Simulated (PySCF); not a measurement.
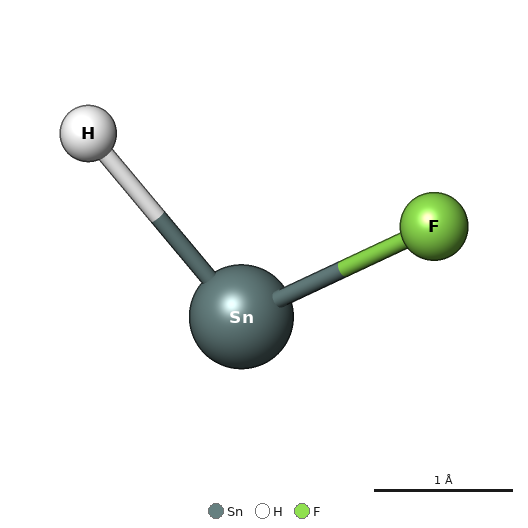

Rendered structure (ball-and-stick style).

Computed geometry: PBE0/def2-TZVP with core potentials optimisation.

**Count the atoms of each element.**

FHSn, 3 atoms: 1 fluorine, 1 hydrogen and 1 tin.

**Which point group does it belong to?**

Cs.

**How many bonds of each kind are drawn?**

1 Sn–H, 1 F–Sn. Sticks follow a distance rule.

More results for the same structure follow; atom numbers are the same in all pictures, views and colours differ.

Shape

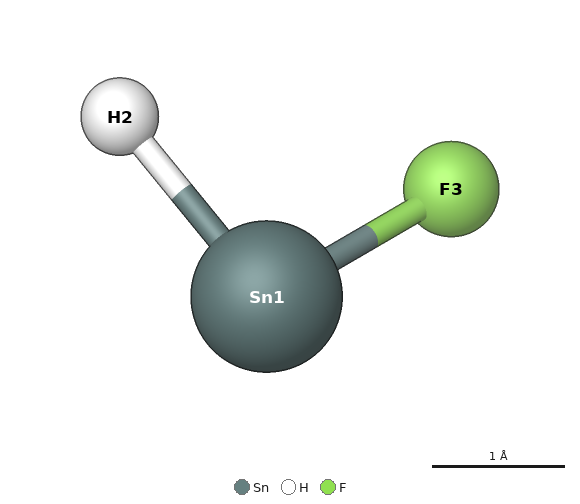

The atoms are numbered.

Give the bond lengths.

| bond | length (Å) |
| --- | --- |
| Sn1–H2 | 1.785 |
| Sn1–F3 | 1.945 |

Dipole moment

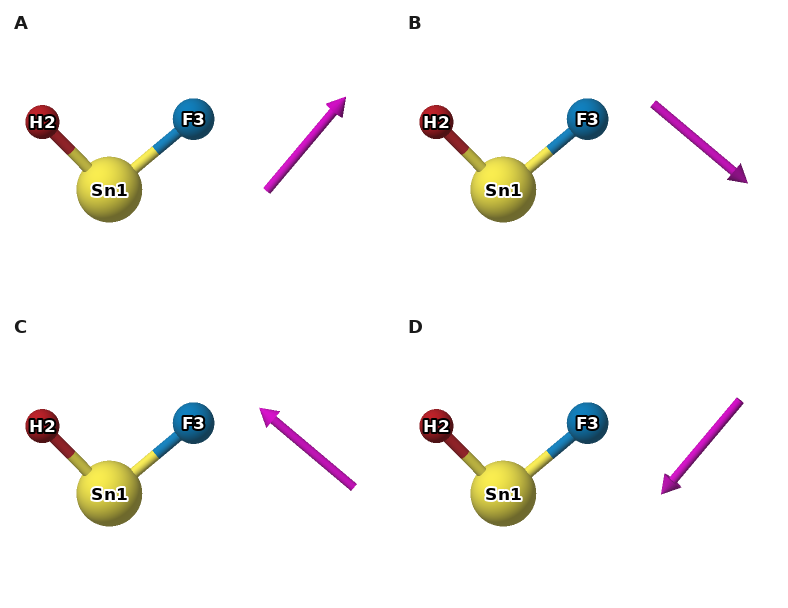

The same molecule four times, each with an arrow. Properties computed with RKS-based PBE0, Sn def2-TZVP with ECP28, H def2-TZVP, F def2-TZVP; scalar-relativistic core potentials; density fitting (PySCF 2.14.0).

**Which arrow points along the dipole moment, from the negative to the positive end?**

D. The dipole moment is 2.78 D; it points from the side of F3 to the side of Sn1 (the outermost atoms at the two ends).

Thermal motion

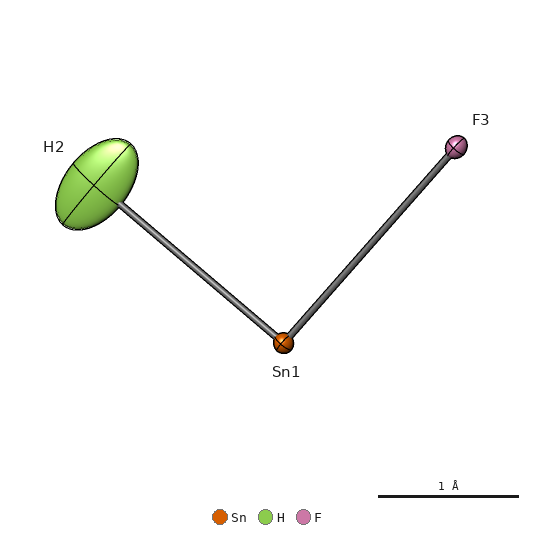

Displacement ellipsoids at the 50 % level, enlarged 1.5 times, from the internal vibrations of the free molecule (harmonic, no overall translation or rotation; no half-axis is drawn under 0.075 Å). Vibrations computed with RKS-based PBE0, Sn def2-TZVP with ECP28, H def2-TZVP, F def2-TZVP; scalar-relativistic core potentials; density fitting (PySCF 2.14.0). Temperature: 298 K.

List U_eq and the three principal root-mean-square amplitudes for each kind of atom.

| atom | U_eq (Å²) | rms amplitudes (Å) |
| --- | --- | --- |
| Sn1 | 0.00001 | 0.000, 0.002, 0.006 |
| H2 | 0.0127 | 0.000, 0.099, 0.168 |
| F3 | 0.00051 | 0.000, 0.008, 0.038 |

Electronic properties

Level of theory: RKS-based PBE0, Sn def2-TZVP with ECP28, H def2-TZVP, F def2-TZVP; scalar-relativistic core potentials; density fitting (PySCF 2.14.0).

**Give the harmonic zero-point energy at this level.**

17.4 kJ/mol.

**Give the LUMO energy (Kohn–Sham orbital) at this level.**

−2.89 eV.

**Give the mean static polarisability at this level.**

38.8 bohr³.

**Estimate the HOMO energy (Kohn–Sham orbital).**

−7.05 eV.

Charges

The questions are on Mulliken charges. Method: RKS-based PBE0, Sn def2-TZVP with ECP28, H def2-TZVP, F def2-TZVP; scalar-relativistic core potentials; density fitting (PySCF 2.14.0).

List the Mulliken charges.

| atom | value (e) |
| --- | --- |
| Sn1 | 0.61 |
| H2 | −0.12 |
| F3 | −0.49 |

Mulliken values depend strongly on the basis set and can even reverse the polarity of a bond.

Run time: the PySCF run behind this (3 atoms in its input) took 25 s on 2 threads of Arm Neoverse V1. The host was shared with other jobs, which can slow a run.
